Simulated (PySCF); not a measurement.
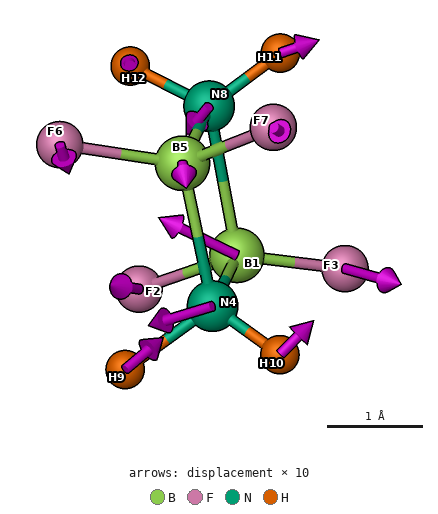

This is a relaxation of B2N2H4F4. The starting structure is drawn; purple arrows show the displacements, magnified 10 times. The two geometries are superimposed by the best rigid fit.

A ball-and-stick model, seen from a free direction.

The start comes from GFN2-xTB. Its atoms were then displaced at random by about 0.03 Å.

Computed with PySCF 2.14.0, density-fitted response routines, PBE0-D3(BJ)/def2-SVP geometry optimisation, gas phase. 

**What did the optimiser do to the structure, and how much energy did it gain?**

The largest move after the best rigid fit is that of B1, 0.097 Å. Largest moves by element: B 0.097 Å, F 0.088 Å, N 0.086 Å, H 0.060 Å. Some distances before and after: B1–F3 1.232 → 1.362 Å, N4–H9 1.138 → 1.019 Å, B1–N8 1.692 → 1.597 Å, N8–H11 0.942 → 1.018 Å. Bond angles that change, for instance: B5–N4–H10 123.6° → 114.4°, F3–B1–N4 116.6° → 111.7°, B5–N8–H11 118.8° → 114.4°. Over 15 geometry steps the energy falls by 26.1 kcal/mol. The run took 4.6 min on 1 thread of Intel(R) Xeon(R) Processor @ 2.50GHz (shared host).
